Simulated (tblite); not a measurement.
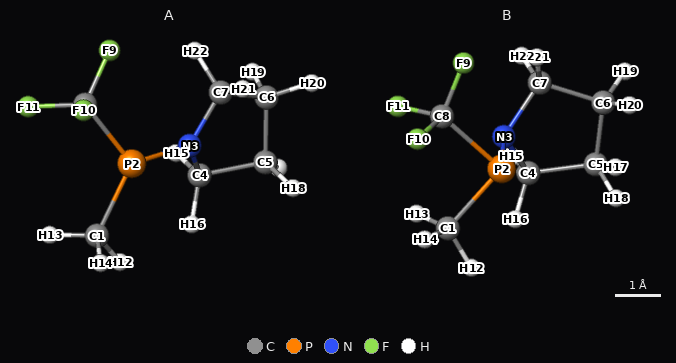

Two geometries of C₆H₁₁F₃NP, drawn at one scale. One is the start of a relaxation, the other its converged end. Style: ball-and-stick. Shown at a tilt.

The calculation used GFN2-xTB geometry optimisation, gas phase in tblite. 

### Which one is relaxed?

Structure B is the relaxed one. The atom that moves furthest after the best rigid fit is H21 (1.35 Å). Largest moves by element: H 1.35 Å, F 1.00 Å, P 0.76 Å, C 0.70 Å, N 0.66 Å. Among the contacts that change: P2–C8 1.820 → 1.906 Å, N3–C7 1.392 → 1.464 Å, N3–C4 1.397 → 1.459 Å, C8–F10 1.394 → 1.345 Å. Bond angles that change, for instance: N3–P2–C8 119.1° → 94.1°, C1–P2–C8 116.8° → 93.3°, C1–P2–N3 117.6° → 98.4°. Groups turn about C6–C7 by about 45°, C5–C6 by about 35°. The energy falls by 66.8 kcal/mol in 174 geometry steps.

Run time: the GFN2-xTB geometry optimisation behind this (22 atoms in its input) took 1.7 s of wall time on one thread of Arm Neoverse V1, with a peak memory of 0.18 GiB. The host was shared with other jobs.
